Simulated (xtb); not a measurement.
# GFN1-xTB run of C3H3N+ (SMILES [CH2+][CH]C#N)

What is the energy change on altering one bond length of C3H3N+ at GFN1-xTB? 

Program for the calculation: xtb 6.7.1.

3 further runs of the same task are left out: 3 set aside as unsound or not needed.

### 1 The molecule

C3H3N+ has 7 atoms, charge +1, and is taken as a doublet. SMILES: `[CH2+][CH]C#N`. The coordinates come from a GFN2-xTB relaxation. This is one conformer, not always the lowest.

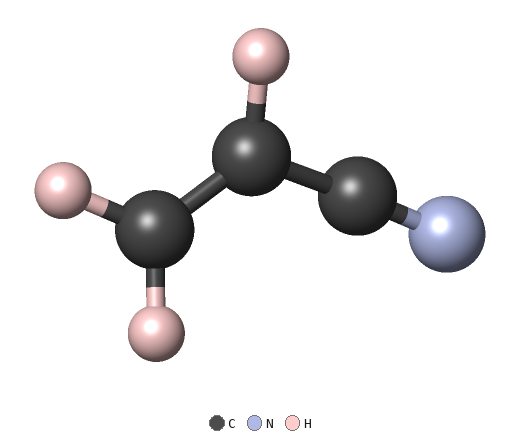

Viewed from a chosen angle; carbon dark grey, nitrogen light blue, hydrogen pink.

### 2 Energy and gradient at GFN1-xTB

Contents of input.inp:

```
$chrg 1
$spin 1
$end
```

Contents of coord:

```
$coord
     -0.956673850592      1.734352842659     -0.067803373352  c
      0.864795366412      0.022563329928     -0.180884584649  c
      0.537022370096     -2.608067716380      0.157584261533  c
      0.242716423447     -4.676240678954      0.684421007817  n
     -0.755852655328      3.610605220016     -0.902930039607  h
     -2.793922280737      1.437987094534      0.818213617440  h
      2.861914626701      0.478799908196     -0.508600889182  h
$end
```

On the command line:

```
$ xtb coord --gfn 1 --input input.inp --json --grad | tee xtb.out
```

The program printed:

```text
* xtb version 6.7.1
[...]
          :  # basis functions                  22          :
[...]
          :  # electrons                        19          :
[...]
          :  Hamiltonian                  GFN1-xTB          :
[...]
          :  net charge                          1          :
          :  unpaired electrons                  1          :
[...]
   *** convergence criteria satisfied after 11 iterations ***
[...]
         ::                     SUMMARY                     ::
         :::::::::::::::::::::::::::::::::::::::::::::::::::::
         :: total energy             -10.476213400722 Eh    ::
         :: gradient norm              0.083495971384 Eh/a0 ::
         :: HOMO-LUMO gap              3.901644707351 eV    ::
         ::.................................................::
         :: SCC energy               -10.701199948539 Eh    ::
         :: -> electrostatic           0.145754587417 Eh    ::
         :: repulsion energy           0.226758400911 Eh    ::
         :: dispersion energy         -0.001771853093 Eh    ::
         :: halogen bond corr.         0.000000000000 Eh    ::
         :: add. restraining           0.000000000000 Eh    ::
         :: total charge               1.000000000104 e     ::
         :::::::::::::::::::::::::::::::::::::::::::::::::::::
[...]
        10        1.0000           -0.7220615             -19.6483 (HOMO)
        11                         -0.5786787             -15.7466 (LUMO)
[...]
     #   Z sym  total        # sym  WBO       # sym  WBO       # sym  WBO
 ---------------------------------------------------------------------------
     1   6 c    3.747 --     2 c    1.649     6 h    0.931     5 h    0.926
                             4 n    0.154
     2   6 c    3.881 --     1 c    1.649     3 c    1.175     7 h    0.889
                             4 n    0.140
     3   6 c    3.941 --     4 n    2.672     2 c    1.175
     4   7 n    3.025 --     3 c    2.672     1 c    0.154     2 c    0.140
     5   1 h    0.976 --     1 c    0.926
     6   1 h    0.975 --     1 c    0.931
     7   1 h    0.971 --     2 c    0.889
 ---------------------------------------------------------------------------
[...]
          | TOTAL ENERGY              -10.476213400722 Eh   |
          | GRADIENT NORM               0.083495971384 Eh/α |
          | HOMO-LUMO GAP               3.901644707351 eV   |
           -------------------------------------------------
[...]
```

Standard error:

```text
normal termination of xtb
```

Run time: 0.021 s. Hardware: 1 thread of AMD EPYC 9R45 (Zen 5), shared host.

### 3 The distorted shape, same level

Contents of xcontrol:

```
$chrg 1
$spin 1
$end
```

Contents of struc.xyz:

```xyz
7

C     -0.02010900     0.99619900    -0.27032300
C      0.94377100     0.09035900    -0.33016300
C      0.77032100    -1.30171100    -0.15105300
N      0.61458100    -2.39614100     0.12773700
H      0.08616100     1.98906900    -0.71225300
H     -1.47848000     0.76095000     0.43298000
H      2.00060100     0.33178900    -0.50358300
```

On the command line:

```
$ xtb struc.xyz --input xcontrol --grad --json --gfn1 | tee run.log
```

The program printed:

```text
* xtb version 6.7.1
[...]
[WARNING] Please study the warnings concerning your input carefully
-1- prog_main_parseArguments: The use of '--gfn1' is discouraged, please use '--gfn 1' next time
########################################################################
[...]
          :  # basis functions                  22          :
[...]
          :  # electrons                        19          :
[...]
          :  Hamiltonian                  GFN1-xTB          :
[...]
          :  net charge                          1          :
          :  unpaired electrons                  1          :
[...]
   *** convergence criteria satisfied after 11 iterations ***
[...]
         ::                     SUMMARY                     ::
         :::::::::::::::::::::::::::::::::::::::::::::::::::::
         :: total energy             -10.405987133066 Eh    ::
         :: gradient norm              0.121682128890 Eh/a0 ::
         :: HOMO-LUMO gap              3.801989592632 eV    ::
         ::.................................................::
         :: SCC energy               -10.614482275815 Eh    ::
         :: -> electrostatic           0.140082214645 Eh    ::
         :: repulsion energy           0.210446680798 Eh    ::
         :: dispersion energy         -0.001951538048 Eh    ::
         :: halogen bond corr.         0.000000000000 Eh    ::
         :: add. restraining           0.000000000000 Eh    ::
         :: total charge               1.000000000008 e     ::
         :::::::::::::::::::::::::::::::::::::::::::::::::::::
[...]
        10        1.0000           -0.7066228             -19.2282 (HOMO)
        11                         -0.5669023             -15.4262 (LUMO)
[...]
     #   Z sym  total        # sym  WBO       # sym  WBO       # sym  WBO
 ---------------------------------------------------------------------------
     1   6 C    3.734 --     2 C    1.740     5 H    0.935     6 H    0.810
                             4 N    0.161
     2   6 C    3.913 --     1 C    1.740     3 C    1.144     7 H    0.866
                             4 N    0.105
     3   6 C    3.946 --     4 N    2.707     2 C    1.144
     4   7 N    3.059 --     3 C    2.707     1 C    0.161     2 C    0.105
     5   1 H    0.986 --     1 C    0.935
     6   1 H    0.935 --     1 C    0.810
     7   1 H    0.967 --     2 C    0.866
 ---------------------------------------------------------------------------
[...]
          | TOTAL ENERGY              -10.405987133066 Eh   |
          | GRADIENT NORM               0.121682128890 Eh/α |
          | HOMO-LUMO GAP               3.801989592632 eV   |
           -------------------------------------------------
[...]
```

Standard error:

```text
normal termination of xtb
```

Wall time 0.017 s (1 thread of AMD EPYC 9R45 (Zen 5), shared host).

### 4 Results

Level: GFN1-xTB.

| quantity | value |
| --- | --- |
| first shape: total energy | -10.47621 Eh |
| first shape: HOMO energy (partly filled) | -19.65 eV |
| first shape: LUMO energy | -15.75 eV |
| first shape: dispersion energy | -4.65 kJ/mol |
| first shape: largest force on an atom | 2.269 eV/Å |
| distorted shape: total energy | -10.40599 Eh |
| distorted shape: HOMO energy (partly filled) | -19.23 eV |
| distorted shape: LUMO energy | -15.43 eV |
| distorted shape: dispersion energy | -5.12 kJ/mol |
| distorted shape: largest force on an atom | 4.168 eV/Å |
| energy change with the C1–H6 bond stretched from 1.091 to 1.636 Å | 1.911 eV |

**Reading.** With the C1–H6 bond stretched from 1.091 to 1.636 Å the energy rises by 1.91 eV (44 kcal/mol). The first shape isn't relaxed at this level, so the change isn't measured from a minimum. The largest force (first shape) is 2.27 eV/Å: the shape isn't a stationary point for this species at this level. Mulliken charges (distorted shape) run from -0.03 on N4 to +0.27 on C3.
